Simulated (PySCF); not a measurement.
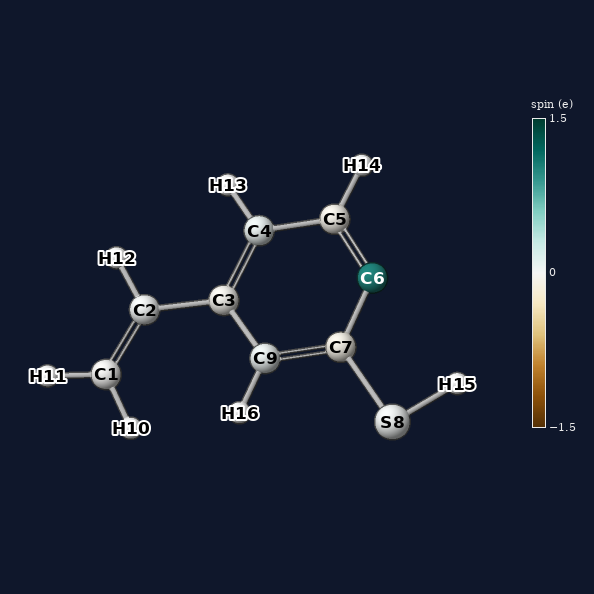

Atoms are coloured by their Mulliken spin populations. State: neutral, doublet. The geometry was computed by an optimisation with GFN2-xTB. No frequency run is at hand to confirm it as a minimum. Level of theory: UKS B3LYP, pcH-1 on C H S, non-relativistic (PySCF 2.14.0).

List the Mulliken spin populations.

| atom | value (e) |
| --- | --- |
| C1 | −0.02 |
| C2 | 0.01 |
| C3 | −0.04 |
| C4 | 0.07 |
| C5 | −0.07 |
| C6 | 1.01 |
| C7 | −0.08 |
| S8 | 0.03 |
| C9 | 0.05 |
| H10 | 0.00 |
| H11 | 0.00 |
| H12 | 0.00 |
| H13 | 0.01 |
| H14 | 0.02 |
| H15 | 0.00 |
| H16 | 0.01 |

Mulliken values depend strongly on the basis set.

The PySCF run behind this (16 atoms in its input) took 2.2 min on one thread of Arm Neoverse V1, with a peak memory of 0.97 GiB. The host was shared, so the time is rough.
